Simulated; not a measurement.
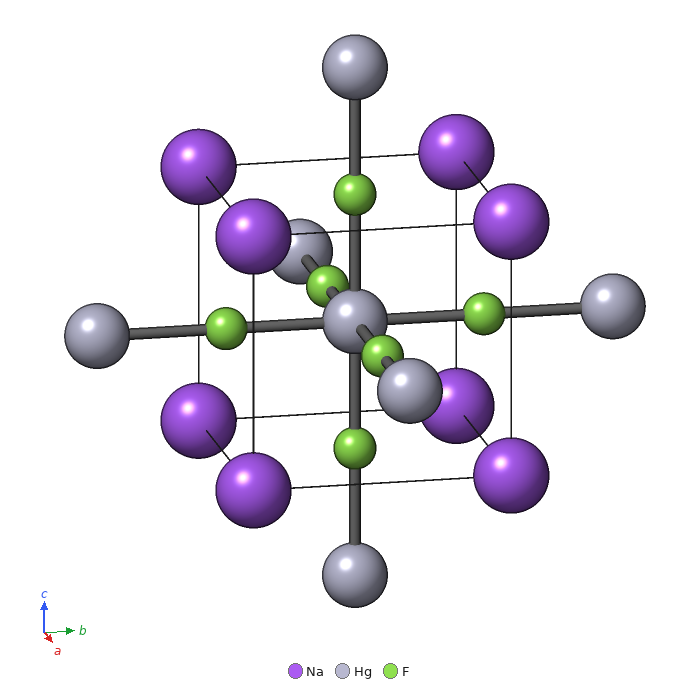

The crystal in a ball-and-stick representation, seen slightly off an axis. The conventional unit cell is outlined; an atom on or near a face, edge or corner is repeated at each equivalent position. Bonded atoms from the next cells complete the picture.

NaHgF$_{3}$, cubic perovskite, space group Pm-3m (No. 221), a = 4.499 Å, b = 4.499 Å, c = 4.499 Å, α = 90.00°, β = 90.00°, γ = 90.00°. The model was built from a structure type filled with these elements by a generator (whether the compound takes this form wasn't checked). Earlier steps of the study may have refined or changed the cell and positions. The program was used for an electronic-structure calculation on it.

This one geometry was computed with an electronic-structure code (DFT, plane waves, PAW) at three levels of theory: PBE, HSE06 and r2SCAN. It was relaxed beforehand with r2SCAN.

**Which level gives the highest pressure at this volume, and what does that say about its equilibrium volume?**

Highest: PBE (2.3 GPa), which points to the largest equilibrium volume. Lowest, with the smallest volume: HSE06 (0.5 GPa) and r2SCAN (0.0 GPa). Levels within 0.5 GPa of each other can't be told apart.

**How does the band gap change with the level of theory?**

PBE: a gap of 0.33 eV, indirect; r2SCAN: a gap of 0.88 eV, indirect; HSE06: a gap of 2.04 eV, indirect.

**Collect the results in a table.**

| level | cutoff (eV) | k-mesh of the run's cell | gap (eV) | pressure (GPa) |
| --- | --- | --- | --- | --- |
| PBE | 420 | 6×6×6 | 0.33 | 2.3 |
| HSE06 | 420 | 4×4×4 | 2.04 | 0.5 |
| r2SCAN | 500 | 6×6×6 | 0.88 | 0.0 |

Gaps are taken on the k-mesh, the band path or extra points of each run.

Wall times with 5 atoms in the input: PBE single point, 1.9 s; r2SCAN single point, 4.2 s; HSE06 single point, 50 s. They ran on 4 threads of AMD EPYC (Zen 3). Launch command: `dft run input.yaml --threads 4 --pin off --max-ram 4608MiB --backend cpu --events-out ev --progress --plain --runs-dir out`. Each time covers all that its run computed. The hosts were shared with other jobs. The program was a development build.
